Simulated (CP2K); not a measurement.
# A workflow on C2H5Br (bromoethane)

We compute energy and gradient (PBE/TZVP-MOLOPT-PBE-GTH), then energy and gradient (PBE/TZVP-MOLOPT-PBE-GTH), then energy and gradient (PBE/TZVP-MOLOPT-PBE-GTH), then energy and forces (PBE/TZVP-MOLOPT-PBE-GTH) of C2H5Br (bromoethane). The setting varied is the cutoff. 

The results are computed with CP2K 2026.2.

4 further runs of the same task are left out: 4 set aside as unsound or not needed.

## (1) The system as given

C2H5Br has 8 atoms, charge 0, and is taken as a singlet. As SMILES, `CCBr`. Geometry: relaxed at PBE0-D4/def2-TZVP.

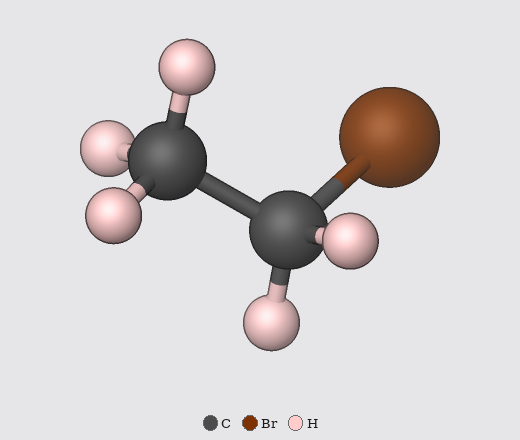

Viewed from a chosen angle; carbon dark grey, bromine brown, hydrogen pink.

## (2) Energy and gradient at PBE/TZVP-MOLOPT-PBE-GTH (core potential) (run 5)

molecule.inp reads:

```
&FORCE_EVAL
    METHOD QS
    &DFT
        BASIS_SET_FILE_NAME BASIS_MOLOPT_UZH
        POTENTIAL_FILE_NAME POTENTIAL_UZH
        &QS
            METHOD GPW
            EPS_DEFAULT 1.0E-10
        &END
        &MGRID
            CUTOFF 350
            REL_CUTOFF 50
            NGRIDS 4
        &END
        ! isolated system
        &POISSON
            PERIODIC NONE
            POISSON_SOLVER MULTIPOLE
        &END
        ! SCF settings
        &SCF
            SCF_GUESS ATOMIC
            EPS_SCF 1.0E-06
            MAX_SCF 150
            ADDED_MOS 10
            &DIAGONALIZATION
                ALGORITHM STANDARD
            &END
            &MIXING
                METHOD BROYDEN_MIXING
                ALPHA 0.2
                NBUFFER 8
            &END
        &END
        &XC
            &XC_FUNCTIONAL PBE
            &END
        &END
        &PRINT
            &MOMENTS
                PERIODIC F
                REFERENCE COM
                MAX_MOMENT 1
            &END
            &MO ON
                ENERGIES T
                OCCUPATION_NUMBERS T
                NDIGITS 6
                &EACH
                    QS_SCF 0
                &END
                ADD_LAST NUMERIC
            &END
            &HIRSHFELD OFF
            &END
        &END
    &END
    &SUBSYS
        ! box in angstrom
        &CELL
            ABC 10.4 9.7 9.2
            PERIODIC NONE
        &END
        &COORD
            C      4.476750     5.465600     4.315750
            C      5.148850     4.236300     4.867050
            Br     6.900350     4.652100     5.616950
            H      3.499650     5.191900     3.905250
            H      5.068750     5.915900     3.517850
            H      4.323050     6.214800     5.093550
            H      5.334650     3.485200     4.102050
            H      4.586950     3.784900     5.682150
        &END
        &KIND C
            BASIS_SET TZVP-MOLOPT-PBE-GTH-q4
            POTENTIAL GTH-PBE-q4
        &END
        &KIND Br
            BASIS_SET TZVP-MOLOPT-PBE-GTH-q7
            POTENTIAL GTH-PBE-q7
        &END
        &KIND H
            BASIS_SET TZVP-MOLOPT-PBE-GTH-q1
            POTENTIAL GTH-PBE-q1
        &END
    &END
    &PRINT
        &FORCES ON
        &END
    &END
&END

&GLOBAL
    PROJECT_NAME molecule
    RUN_TYPE ENERGY_FORCE
    PRINT_LEVEL MEDIUM
&END
```

Run with:

```console
$ OMP_NUM_THREADS=2 cp2k.psmp molecule.inp > molecule.out
```

Output:

```text
CP2K| version string:                                       CP2K version 2026.2
[...]
 GLOBAL| Method name                                                        CP2K
[...]
 GLOBAL| Run type                                                   ENERGY_FORCE
[...]
 DFT| Spin restricted Kohn-Sham (RKS) calculation                            RKS
 DFT| Multiplicity                                                             1
[...]
 DFT| Charge                                                                   0
[...]
 FUNCTIONAL| PBE:
 QS| Method:                                                                 GPW
[...]
 QS| Density cutoff [a.u.]:                                                175.0
[...]
 QS| Relative density cutoff [a.u.]:                                        25.0
[...]
                             - Atoms:                                          8
[...]
                             - Spherical basis functions:                     81
[...]
 Number of electrons:                                                         20
[...]
     1 NoMix/Diag. 0.20E+00    0.6     0.74009183       -27.4207000285 -2.74E+01
[...]
    23 Broy./Diag. 0.20E+00    0.9     0.00000068       -27.7702298959 -6.26E-06
  *** SCF run converged in    23 steps ***
[...]
  Overlap energy of the core charge distribution:               0.00000161455188
  Self energy of the core charge distribution:                -61.31593760718913
  Core Hamiltonian energy:                                     17.07763239580984
  Hartree energy:                                              24.36404582412281
  Exchange-correlation energy:                                 -7.89597212323494
  Total energy:                                               -27.77022989593955
[...]
                     Mulliken Population Analysis
 #  Atom  Element  Kind  Atomic population                           Net charge
       1     C        1          4.151126                             -0.151126
       2     C        1          4.090240                             -0.090240
       3     Br       2          7.163351                             -0.163351
       4     H        3          0.931836                              0.068164
       5     H        3          0.924849                              0.075151
       6     H        3          0.926306                              0.073694
       7     H        3          0.905692                              0.094308
       8     H        3          0.906601                              0.093399
 # Total charge                             20.000000                  0.000000
[...]
 ENERGY| Total FORCE_EVAL ( QS ) energy [hartree]            -27.770236074289592
 FORCES| Atomic forces [hartree/bohr]
 FORCES|   Atom     x               y               z               |f|
 FORCES|      1 -3.21550766E-04  9.32114031E-04 -3.21829464E-04   1.03721052E-03
 FORCES|      2 -4.99669124E-03 -1.72661592E-03 -2.16262094E-03   5.71183466E-03
 FORCES|      3  1.00948819E-02  1.98421995E-03  4.46492091E-03   1.12151365E-02
 FORCES|      4 -4.25381726E-03 -9.85009144E-04 -1.79781844E-03   4.72200756E-03
 FORCES|      5  2.22123194E-03  2.05913244E-03 -3.48642479E-03   4.61833904E-03
 FORCES|      6 -9.13455221E-04  3.32655393E-03  3.08589902E-03   4.62851318E-03
 FORCES|      7  7.79659853E-04 -3.45916688E-03 -3.36111553E-03   4.88577554E-03
 FORCES|      8 -2.53605152E-03 -2.15019916E-03  3.59376254E-03   4.89592105E-03
 FORCES| Sum     7.42076587E-05 -1.89707503E-05  1.47733135E-05
 FORCES| Total atomic force                                       7.80058765E-05
[...]
```

Run time: 22 s. Hardware: 2 threads of INTEL XEON PLATINUM 8581C at 2.30GHz (Emerald Rapids), shared host; peak memory 1.2 GiB.

## (3) Energy and gradient at PBE/TZVP-MOLOPT-PBE-GTH (core potential) (run 6)

gas.inp reads:

```
&FORCE_EVAL
  METHOD QS
  &DFT
    BASIS_SET_FILE_NAME BASIS_MOLOPT_UZH
    POTENTIAL_FILE_NAME POTENTIAL_UZH
    # Quickstep
    &QS
      METHOD GPW
      EPS_DEFAULT 1.0E-10
    &END QS
    &MGRID
      CUTOFF 450
      REL_CUTOFF 50
      NGRIDS 4
    &END MGRID
    # cluster boundary conditions
    &POISSON
      PERIODIC NONE
      POISSON_SOLVER MULTIPOLE
    &END POISSON
    &SCF
      SCF_GUESS ATOMIC
      EPS_SCF 1.0E-06
      MAX_SCF 150
      ADDED_MOS 10
      &DIAGONALIZATION
        ALGORITHM STANDARD
      &END DIAGONALIZATION
      &MIXING
        METHOD BROYDEN_MIXING
        ALPHA 0.2
        NBUFFER 8
      &END MIXING
    &END SCF
    &XC
      &XC_FUNCTIONAL PBE
      &END XC_FUNCTIONAL
    &END XC
    &PRINT
      &MOMENTS
        PERIODIC F
        REFERENCE COM
        MAX_MOMENT 1
      &END MOMENTS
      &MO ON
        ENERGIES T
        OCCUPATION_NUMBERS T
        NDIGITS 6
        &EACH
          QS_SCF 0
        &END EACH
        ADD_LAST NUMERIC
      &END MO
      &HIRSHFELD OFF
      &END HIRSHFELD
    &END PRINT
  &END DFT
  &SUBSYS
    # box in angstrom
    &CELL
      ABC 10.4 9.7 9.2
      PERIODIC NONE
    &END CELL
    &COORD
      C      4.476750     5.465600     4.315750
      C      5.148850     4.236300     4.867050
      Br     6.900350     4.652100     5.616950
      H      3.499650     5.191900     3.905250
      H      5.068750     5.915900     3.517850
      H      4.323050     6.214800     5.093550
      H      5.334650     3.485200     4.102050
      H      4.586950     3.784900     5.682150
    &END COORD
    &KIND C
      BASIS_SET TZVP-MOLOPT-PBE-GTH-q4
      POTENTIAL GTH-PBE-q4
    &END KIND
    &KIND Br
      BASIS_SET TZVP-MOLOPT-PBE-GTH-q7
      POTENTIAL GTH-PBE-q7
    &END KIND
    &KIND H
      BASIS_SET TZVP-MOLOPT-PBE-GTH-q1
      POTENTIAL GTH-PBE-q1
    &END KIND
  &END SUBSYS
  &PRINT
    &FORCES ON
    &END FORCES
  &END PRINT
&END FORCE_EVAL

&GLOBAL
  PROJECT gas
  RUN_TYPE ENERGY_FORCE
  PRINT_LEVEL MEDIUM
&END GLOBAL
```

Run with:

```console
$ OMP_NUM_THREADS=2 cp2k.psmp -i gas.inp -o gas.out
```

Output, cut to the lines that bear on the results:

```text
CP2K| version string:                                       CP2K version 2026.2
[...]
 GLOBAL| Method name                                                        CP2K
[...]
 GLOBAL| Run type                                                   ENERGY_FORCE
[...]
 DFT| Spin restricted Kohn-Sham (RKS) calculation                            RKS
 DFT| Multiplicity                                                             1
[...]
 DFT| Charge                                                                   0
[...]
 FUNCTIONAL| PBE:
 QS| Method:                                                                 GPW
[...]
 QS| Density cutoff [a.u.]:                                                225.0
[...]
 QS| Relative density cutoff [a.u.]:                                        25.0
[...]
                             - Atoms:                                          8
[...]
                             - Spherical basis functions:                     81
[...]
 Number of electrons:                                                         20
[...]
     1 NoMix/Diag. 0.20E+00    0.8     0.74008898       -27.4207002739 -2.74E+01
[...]
    23 Broy./Diag. 0.20E+00    1.2     0.00000070       -27.7702321967 -6.39E-06
  *** SCF run converged in    23 steps ***
[...]
  Overlap energy of the core charge distribution:               0.00000161455188
  Self energy of the core charge distribution:                -61.31593760718913
  Core Hamiltonian energy:                                     17.07765684763029
  Hartree energy:                                              24.36402423357440
  Exchange-correlation energy:                                 -7.89597728524971
  Total energy:                                               -27.77023219668228
[...]
                     Mulliken Population Analysis
 #  Atom  Element  Kind  Atomic population                           Net charge
       1     C        1          4.151039                             -0.151039
       2     C        1          4.090295                             -0.090295
       3     Br       2          7.163345                             -0.163345
       4     H        3          0.931843                              0.068157
[...]
 ENERGY| Total FORCE_EVAL ( QS ) energy [hartree]            -27.770238344366785
[...]
```

Wall time 29 s (2 threads of INTEL XEON PLATINUM 8581C at 2.30GHz (Emerald Rapids), shared host); peak memory 1.6 GiB.

Run 7 isn't shown in full; the table further down has it.

## (4) Energy and gradient at PBE/TZVP-MOLOPT-PBE-GTH (core potential) (run 8)

gas.inp reads:

```
&GLOBAL
    PROJECT_NAME gas
    RUN_TYPE ENERGY_FORCE
    PRINT_LEVEL MEDIUM
&END GLOBAL
&FORCE_EVAL
    METHOD QUICKSTEP
    &DFT
        BASIS_SET_FILE_NAME BASIS_MOLOPT_UZH
        POTENTIAL_FILE_NAME POTENTIAL_UZH
        CHARGE 0
        MULTIPLICITY 1
        &QS
            METHOD GPW
            EPS_DEFAULT 1.0E-10
        &END QS
        &MGRID
            CUTOFF 800
            REL_CUTOFF 50
            NGRIDS 4
        &END MGRID
        &POISSON
            PERIODIC NONE
            POISSON_SOLVER MULTIPOLE
        &END POISSON
        &SCF
            SCF_GUESS ATOMIC
            EPS_SCF 1.0E-06
            MAX_SCF 150
            ADDED_MOS 10
            &DIAGONALIZATION
                ALGORITHM STANDARD
            &END DIAGONALIZATION
            &MIXING
                METHOD BROYDEN_MIXING
                ALPHA 0.2
                NBUFFER 8
            &END MIXING
        &END SCF
        &XC
            &XC_FUNCTIONAL PBE
            &END XC_FUNCTIONAL
        &END XC
        &PRINT
            &MOMENTS
                PERIODIC F
                REFERENCE COM
                MAX_MOMENT 1
            &END MOMENTS
            &MO ON
                ENERGIES T
                OCCUPATION_NUMBERS T
                NDIGITS 6
                &EACH
                    QS_SCF 0
                &END EACH
                ADD_LAST NUMERIC
            &END MO
            &HIRSHFELD OFF
            &END HIRSHFELD
        &END PRINT
    &END DFT
    &SUBSYS
        &CELL
            ABC [angstrom] 10.4 9.7 9.2
            PERIODIC NONE
        &END CELL
        &COORD
            C      4.476750     5.465600     4.315750
            C      5.148850     4.236300     4.867050
            Br     6.900350     4.652100     5.616950
            H      3.499650     5.191900     3.905250
            H      5.068750     5.915900     3.517850
            H      4.323050     6.214800     5.093550
            H      5.334650     3.485200     4.102050
            H      4.586950     3.784900     5.682150
        &END COORD
        &KIND C
            BASIS_SET TZVP-MOLOPT-PBE-GTH-q4
            POTENTIAL GTH-PBE-q4
        &END KIND
        &KIND Br
            BASIS_SET TZVP-MOLOPT-PBE-GTH-q7
            POTENTIAL GTH-PBE-q7
        &END KIND
        &KIND H
            BASIS_SET TZVP-MOLOPT-PBE-GTH-q1
            POTENTIAL GTH-PBE-q1
        &END KIND
    &END SUBSYS
    &PRINT
        &FORCES ON
        &END FORCES
    &END PRINT
&END FORCE_EVAL
```

Run with:

```console
$ OMP_NUM_THREADS=2 cp2k.psmp gas.inp > gas.out
```

Output, cut to the lines that bear on the results:

```text
CP2K| version string:                                       CP2K version 2026.2
[...]
 GLOBAL| Method name                                                        CP2K
[...]
 GLOBAL| Run type                                                   ENERGY_FORCE
[...]
 DFT| Spin restricted Kohn-Sham (RKS) calculation                            RKS
 DFT| Multiplicity                                                             1
[...]
 DFT| Charge                                                                   0
[...]
 FUNCTIONAL| PBE:
 QS| Method:                                                                 GPW
[...]
 QS| Density cutoff [a.u.]:                                                400.0
[...]
 QS| Relative density cutoff [a.u.]:                                        25.0
[...]
                             - Atoms:                                          8
[...]
                             - Spherical basis functions:                     81
[...]
 Number of electrons:                                                         20
[...]
     1 NoMix/Diag. 0.20E+00    2.6     0.74008770       -27.4206999484 -2.74E+01
[...]
    23 Broy./Diag. 0.20E+00    3.8     0.00000068       -27.7702324061 -6.12E-06
  *** SCF run converged in    23 steps ***
[...]
  Overlap energy of the core charge distribution:               0.00000161455188
  Self energy of the core charge distribution:                -61.31593760718913
  Core Hamiltonian energy:                                     17.07766881964430
  Hartree energy:                                              24.36401332567429
  Exchange-correlation energy:                                 -7.89597855880604
  Total energy:                                               -27.77023240612470
[...]
                     Mulliken Population Analysis
 #  Atom  Element  Kind  Atomic population                           Net charge
       1     C        1          4.151041                             -0.151041
       2     C        1          4.090277                             -0.090277
       3     Br       2          7.163346                             -0.163346
       4     H        3          0.931841                              0.068159
[...]
 ENERGY| Total FORCE_EVAL ( QS ) energy [hartree]            -27.770238593024878
[...]
```

Run time: 90 s. Hardware: 2 threads of INTEL XEON PLATINUM 8581C at 2.30GHz (Emerald Rapids), shared host; peak memory 3.7 GiB.

## (5) Overview of the runs

| run | cutoff | energy (Eh) | dipole moment (D) | HOMO energy (eV) | LUMO energy (eV) | wall time |
| --- | --- | --- | --- | --- | --- | --- |
| 5 | 350 | -27.770236 | 2.14 | -6.46 | -0.81 | 22 s |
| 6 | 450 | -27.770238 | 2.14 | -6.46 | -0.81 | 29 s |
| 7 | 600 | -27.770239 | 2.14 | -6.46 | -0.81 | 50 s |
| 8 | 800 | -27.770239 | 2.14 | -6.46 | -0.81 | 90 s |

Convergence of the total energy of singlet C2H5Br with the cutoff, against the last point:

| cutoff | from the last (mEh) | wall time |
| --- | --- | --- |
| 350 Ry | +0.003 | 22 s |
| 450 Ry | +0.000 | 29 s |
| 600 Ry | -0.001 | 50 s |
| 800 Ry | +0.000 | 90 s |

Convergence of the dipole moment of singlet C2H5Br with the cutoff, against the last point:

| cutoff | from the last (D) | wall time |
| --- | --- | --- |
| 350 Ry | +0.0000 | 22 s |
| 450 Ry | +0.0000 | 29 s |
| 600 Ry | -0.0000 | 50 s |
| 800 Ry | +0.0000 | 90 s |

## (6) Results

| quantity | value |
| --- | --- |
| run 8, PBE/TZVP-MOLOPT-PBE-GTH: total energy | -27.77024 Eh |
| run 8, PBE/TZVP-MOLOPT-PBE-GTH: dipole moment | 2.14 D |
| run 8, PBE/TZVP-MOLOPT-PBE-GTH: HOMO energy | -6.46 eV |
| run 8, PBE/TZVP-MOLOPT-PBE-GTH: LUMO energy | -0.81 eV |
| run 8, PBE/TZVP-MOLOPT-PBE-GTH: HOMO–LUMO gap | 5.65 eV |
| run 8, PBE/TZVP-MOLOPT-PBE-GTH: largest force on an atom | 0.577 eV/Å |

The total energy agrees within 0.001 eV over the runs. All runs together took 3.2 min, the longest 90 s.
